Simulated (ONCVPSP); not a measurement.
# An ONCV potential for zinc, from input to tests

Do these settings give a usable potential? It is generated, then checked for transferability, scattering, ghosts and hardness.

Method: ONCVPSP 4.0.1.1 (patched build), PBE, scalar-relativistic.

## 1. The design

Typed settings, in words:

```json
{
 "element": "zinc (Zn, Z = 30)",
 "type": "optimised norm-conserving Vanderbilt (ONCV)",
 "frozen core": "[Ne]",
 "valence charge": "20",
 "reference configuration": "3s2 3p6 3d10 4s2",
 "partial waves": "3s+4s: rc 1.35 bohr, ncon 4, nbas 7, qcut 10.7 1/bohr, 3 projectors, debl 0.6 Ha; 3p: rc 1.00 bohr, ncon 4, nbas 8, qcut 17.2 1/bohr, 1 projector; 3d: rc 0.70 bohr, ncon 5, nbas 8, qcut 12.9 1/bohr, local",
 "local potential": "the d channel",
 "core correction": "not asked for"
}
```

The nodes and maxima of the atom's own shells, from an earlier all-electron run, set the scale for the radii.

All-electron outer shells of the reference configuration (PBE, scalar-relativistic, ld1.x):

| shell | level (eV) | outermost node (bohr) | outermost maximum (bohr) |
| --- | --- | --- | --- |
| 2p | -1004.03 | – | 0.15 |
| 3s | -129.23 | 0.28 | 0.59 |
| 3p | -83.40 | 0.25 | 0.59 |
| 3d | -10.14 | – | 0.57 |
| 4s | -5.98 | 0.85 | 2.09 |
| 4p | -1.12 | 0.92 | 3.08 |

## 2. Generating the potential

File Zn.dat:

```
# ATOM AND REFERENCE CONFIGURATION
# atsym  z   nc   nv     iexc    psfile
  Zn 30.00    3    4        4      upf
#
#   n    l    f
    1    0    2.00
    2    0    2.00
    2    1    6.00
    3    0    2.00
    3    1    6.00
    3    2   10.00
    4    0    2.00
#
# PSEUDOPOTENTIAL AND OPTIMIZATION
# lmax
    2
#
#   l,   rc,      ep,       ncon, nbas, qcut
    0    1.35    0.00    4    7   10.70
    1    1.00    0.00    4    8   17.20
    2    0.70    0.00    5    8   12.90
#
# LOCAL POTENTIAL
# lloc, lpopt,  rc(5),   dvloc0
    2    5    0.70    0.00
#
# VANDERBILT-KLEINMAN-BYLANDER PROJECTORs
# l, nproj, debl
    0    3    0.60
    1    1    1.40
    2    0    2.80
#
# MODEL CORE CHARGE
# icmod, fcfact, rcfact
    0    0.00    0.00
#
# LOG DERIVATIVE ANALYSIS
# epsh1, epsh2, depsh
   -6.00    5.00    0.04
#
# OUTPUT GRID
# rlmax, drl
    6.00    0.01
#
# TEST CONFIGURATIONS
# ncnf
    4
# nvcnf
#   n    l    f
    4
    3    0    2.00
    3    1    6.00
    3    2   10.00
    4    0    1.00
#
    4
    3    0    2.00
    3    1    6.00
    3    2   10.00
    4    0    0.00
#
    4
    3    0    2.00
    3    1    6.00
    3    2    9.00
    4    0    0.00
#
    5
    3    0    2.00
    3    1    6.00
    3    2   10.00
    4    0    0.00
    4    1    2.00
#
```

On the command line:

```bash
oncvpsp.x < Zn.dat > Zn.out
```

Output in Zn.out (without the consistency checks and plot data):

```text
ONCVPSP  (Optimized Norm-Conservinng Vanderbilt PSeudopotential)
scalar-relativistic version 4.0.1.1, modified

#   n    l    f        energy (Ha)
    1    0    2.00    -3.5006446E+02
    2    0    2.00    -4.2567923E+01
    2    1    6.00    -3.6897366E+01
    3    0    2.00    -4.7492011E+00
    3    1    6.00    -3.0649849E+00
    3    2   10.00    -3.7265387E-01
    4    0    2.00    -2.1971926E-01

Reference configufation results
  iterations    29
  all-electron total energy (Ha)   -1.79601874D+03

Begin loop to  construct optimized pseudo wave functions
and semi-local pseudopoentials for all angular momenta

   Wellstate for l =  0  n =  5
     eigenvalue =   0.3803
     asymptotic potential =   0.8803
     half-point radius =  5.7555

Calculating optimized projector #   1

 for l=   0

    Fraction of norm inside rc  0.982938
    Optimizing pswf for qcut=  10.69 a_B^-1,  ecut=  57.18 Ha
    Residual kinetic energy error=  5.90D-08 Ha

    Energy error per electron        Cutoff
         Ha          eV             Ha
         0.01000     0.27211       13.90
         0.00100     0.02721       18.67
         0.00010     0.00272       35.69
         0.00001     0.00027       43.21

Calculating optimized projector #   2

 for l=   0

    Fraction of norm inside rc  0.069621
    Optimizing pswf for qcut=  10.69 a_B^-1,  ecut=  57.18 Ha
    Residual kinetic energy error=  1.16D-07 Ha

    Energy error per electron        Cutoff
         Ha          eV             Ha
         0.01000     0.27211       10.10
         0.00100     0.02721       17.53
         0.00010     0.00272       36.81
         0.00001     0.00027       45.69

Calculating optimized projector #   3

 for l=   0

    Fraction of norm inside rc  0.046593
    Optimizing pswf for qcut=  10.69 a_B^-1,  ecut=  57.18 Ha
    Residual kinetic energy error=  1.00D-07 Ha

    Energy error per electron        Cutoff
         Ha          eV             Ha
         0.01000     0.27211        9.52
         0.00100     0.02721       14.95
         0.00010     0.00272       36.16
         0.00001     0.00027       45.49

Calculating optimized projector #   1

 for l=   1

    Fraction of norm inside rc  0.850081
    Optimizing pswf for qcut=  17.21 a_B^-1,  ecut= 148.18 Ha
    Residual kinetic energy error=  1.58D-08 Ha

    Energy error per electron        Cutoff
         Ha          eV             Ha
         0.01000     0.27211       39.64
         0.00100     0.02721       49.62
         0.00010     0.00272       58.19
         0.00001     0.00027       90.05

Calculating optimized projector #   1

 for l=   2

    Fraction of norm inside rc  0.428172
    Optimizing pswf for qcut=  12.89 a_B^-1,  ecut=  83.09 Ha
    Residual kinetic energy error=  1.73D-01 Ha

    Energy error per electron        Cutoff
         Ha          eV             Ha
         0.01000     0.27211      363.19
         0.00100     0.02721      446.86
         0.00010     0.00272      496.10
         0.00001     0.00027      610.82

Construct Vanderbilt / Kleinmman-Bylander projectors

B matrix Hermiticity error, ll=   0
   1   2    5.4961E-04
   1   3   -4.9807E-04
   2   3    1.6685E-05

  Orthonormal projector coefficients  4.9357E+01  8.0930E+00  1.8425E+00

Pseudoatom total energy -227.430350

Diagnostic tests using Vanderbilt-Kleinman-Bylander pseudopotentials
  1 or more projectors used as specified by nproj input data

   l    rcore       rmatch      e in        delta e   norm test  slope test

   0   1.3552902   1.3964398  -4.7492011  -0.0000036   1.0002866   1.0002497
   0   1.3552902   1.3964398  -0.2197193   0.0000240   1.0001385   0.9999934
   0   1.3552902   1.3964398   0.3802807   0.0001531   1.0002594   1.0002594

   1   1.0049241   1.0354358  -3.0649849  -0.0000260   0.9999886   1.0000128

   2   0.7018664   0.7231765  -0.3726539   0.0000565   1.0000204   0.9999733

 Testing for bound ghosts
   n   l    E NL Schr. Eq   E Basis Diag.   E Cutoff

   1   0       -4.749205       -4.689243    144.31
       0                       -0.633812    144.31  WARNING - GHOST(-)
   2   0       -0.219695       -0.124647    144.31

   2   1       -3.065011       -3.049160    220.92

 Testing for highly-localized positive-energy ghosts
       l    <radius>/rc     E Basis Diag.   E Cutoff

Test configuration 0

   n   l     f        eae           eps        diff
   1   0  2.0000 -350.06445616
   2   0  2.0000  -42.56792348
   2   1  6.0000  -36.89736575
   3   0  2.0000   -4.74920109   -4.74920473   -3.65D-06
   3   1  6.0000   -3.06498485   -3.06501082   -2.60D-05
   3   2 10.0000   -0.37265387   -0.37259733    5.65D-05
   4   0  2.0000   -0.21971926   -0.21969528    2.40D-05

    Total energies and differences
      AE_ref= -1.79601874D+03  AE_tst= -1.79601874D+03  dif=  0.00D+00
      PS_ref= -2.27430350D+02  PS_tst= -2.27430350D+02  dif= -1.42D-13
      PSP excitation error=  1.42D-13

Test configuration 1

   n   l     f        eae           eps        diff
   1   0  2.0000 -350.42135238
   2   0  2.0000  -42.91734076
   2   1  6.0000  -37.24740084
   3   0  2.0000   -5.10449800   -5.10377325    7.25D-04
   3   1  6.0000   -3.42081080   -3.42060711    2.04D-04
   3   2 10.0000   -0.72618666   -0.72619202   -5.37D-06
   4   0  1.0000   -0.51441851   -0.51433895    7.96D-05

    Total energies and differences
      AE_ref= -1.79601874D+03  AE_tst= -1.79565534D+03  dif=  3.63D-01
      PS_ref= -2.27430350D+02  PS_tst= -2.27066959D+02  dif=  3.63D-01
      PSP excitation error=  9.29D-06

Test configuration 2

   n   l     f        eae           eps        diff
   1   0  2.0000 -350.83756540
   2   0  2.0000  -43.32207430
   2   1  6.0000  -37.65307431
   3   0  2.0000   -5.51656336   -5.51480651    1.76D-03
   3   1  6.0000   -3.83325218   -3.83271538    5.37D-04
   3   2 10.0000   -1.13393886   -1.13405329   -1.14D-04

    Total energies and differences
      AE_ref= -1.79601874D+03  AE_tst= -1.79497759D+03  dif=  1.04D+00
      PS_ref= -2.27430350D+02  PS_tst= -2.26389270D+02  dif=  1.04D+00
      PSP excitation error=  7.28D-05

Test configuration 3

   n   l     f        eae           eps        diff
   1   0  2.0000 -351.62881192
   2   0  2.0000  -44.13272502
   2   1  6.0000  -38.46184034
   3   0  2.0000   -6.28704514   -6.28981660   -2.77D-03
   3   1  6.0000   -4.59603184   -4.59676849   -7.37D-04
   3   2  9.0000   -1.86385530   -1.86422766   -3.72D-04

    Total energies and differences
      AE_ref= -1.79601874D+03  AE_tst= -1.79348800D+03  dif=  2.53D+00
      PS_ref= -2.27430350D+02  PS_tst= -2.24899295D+02  dif=  2.53D+00
      PSP excitation error= -3.15D-04

Test configuration 4

   n   l     f        eae           eps        diff
   1   0  2.0000 -350.21604895
   2   0  2.0000  -42.71095893
   2   1  6.0000  -37.04090446
   3   0  2.0000   -4.90057080   -4.89890409    1.67D-03
   3   1  6.0000   -3.21675514   -3.21580643    9.49D-04
   3   2 10.0000   -0.52061130   -0.51996331    6.48D-04
   4   1  2.0000   -0.10519490   -0.10522915   -3.43D-05

    Total energies and differences
      AE_ref= -1.79601874D+03  AE_tst= -1.79563073D+03  dif=  3.88D-01
      PS_ref= -2.27430350D+02  PS_tst= -2.27043055D+02  dif=  3.87D-01
      PSP excitation error=  7.21D-04
```

Run time: 4.5 s. Hardware: 1 thread of Neoverse-N1, shared host.

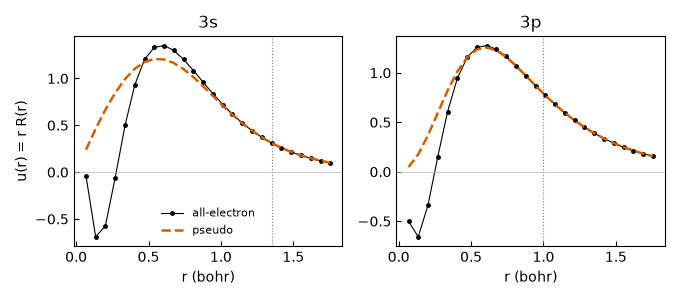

Bound waves of the atom and their pseudo partners (3s, 3p), with the matching radii dotted. The curves join 26 sampled radii, too few to resolve the innermost nodes.

## 3. The configuration tests of the same run

Energies count from the reference configuration 3s2 3p6 3d10 4s2; the error is all-electron less pseudo.

| valence configuration | charge | ΔE all-electron (eV) | error AE − PS (meV) |
| --- | --- | --- | --- |
| 3s2 3p6 3d10 4s1 | +1 | 9.889 | +0.3 |
| 3s2 3p6 3d10 4s0 | +2 | 28.331 | +2.0 |
| 3s2 3p6 3d9 4s0 | +3 | 68.865 | -8.6 |
| 3s2 3p6 3d10 4s0 4p2 | 0 | 10.558 | +20 |

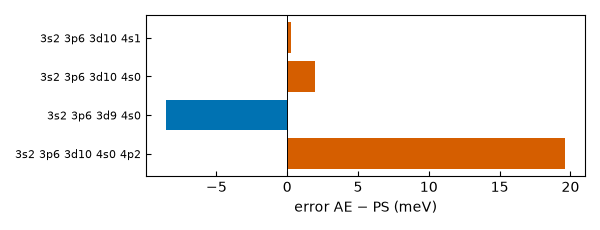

Error of the potential in each test configuration.

## 4. Does it scatter like the atom?

Taken from the files of the generation run. The phase is arctan(r·R′/R) of the radial function R, unwrapped, with energies in Ha. A pole is an energy at which the radial function vanishes at the test radius. The pseudo phase is shifted by a multiple of π to meet the all-electron one at the reference energy. Levels narrower than the energy grid can be missing from the poles. The last column is the largest difference on the grid between −0.5 and +0.5 Ha.

```tsv
channel	radius (bohr)	reference (Ha)	poles AE	poles PS	window around the reference with phases within 0.05 rad (Ha)	largest difference near zero (rad)
s	1.37	-0.22	-4.51	-4.51, -0.69	above -0.7	0.000
p	1.02	-3.06	-1.20	-1.21	below 4.6	0.003
d	0.71	-0.37	none	none	the whole range	0.001
```

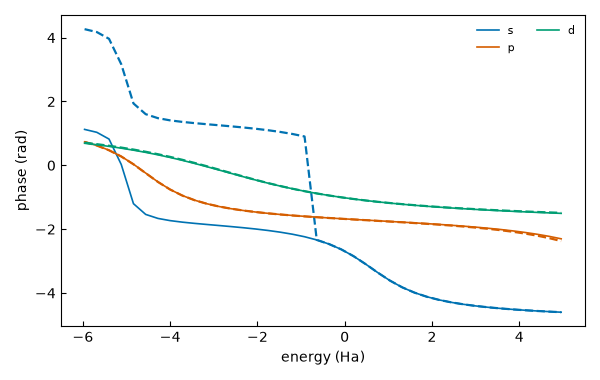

All-electron (solid) and pseudo (dashed) phases against energy.

## 5. Convergence and ghost test

Read off the output, the cutoffs (Ha) at which the residual kinetic energy of the hardest occupied pseudo-wave falls to 1 and 0.1 mHa per electron: 447 Ha and 496 Ha.

The program's own ghost test: GHOST(-) flagged for s at -17.2 eV; no localised positive-energy state flagged.

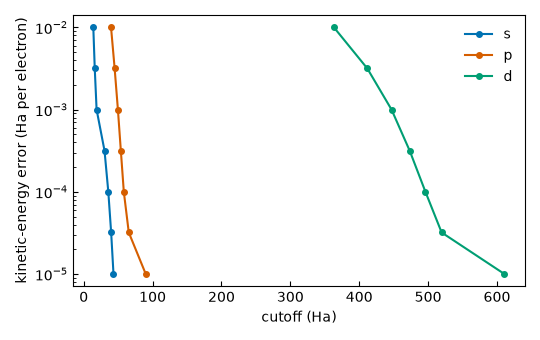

Convergence profile of the first projector's wave in each channel.

## 6. Summary of results

| quantity | value |
| --- | --- |
| cutoffs for 1 and 0.1 mHa per electron, occupied waves | 447 Ha and 496 Ha |
| bound ghosts | s at -17.25 eV |
| GHOST(+) flags | none at low energy |
| largest test error (AE − PS) | +20 meV, for 3s2 3p6 3d10 4s0 4p2 |
| largest phase difference near zero energy, channels read | 0.003 rad |

**Reading.** A bound ghost (s) makes it unfit for use: electrons can fall into a state that the atom doesn't have. The worst unpolarised test, 3s2 3p6 3d10 4s0 4p2, is off by 20 meV on 10.6 eV; by total energies transferability rates as good. Atomic tests can pass in spite of a ghost, since they solve only for the levels asked. The potential is very hard: the looser tolerance needs 447 Ha. At the looser tolerance the 3d wave is the slowest; 3p needs 50 Ha. Near zero energy the phases of the channels with partial waves agree within 0.003 rad. The pseudo curves have a pole with no partner nearby in the atom's: s at -0.69 Ha.
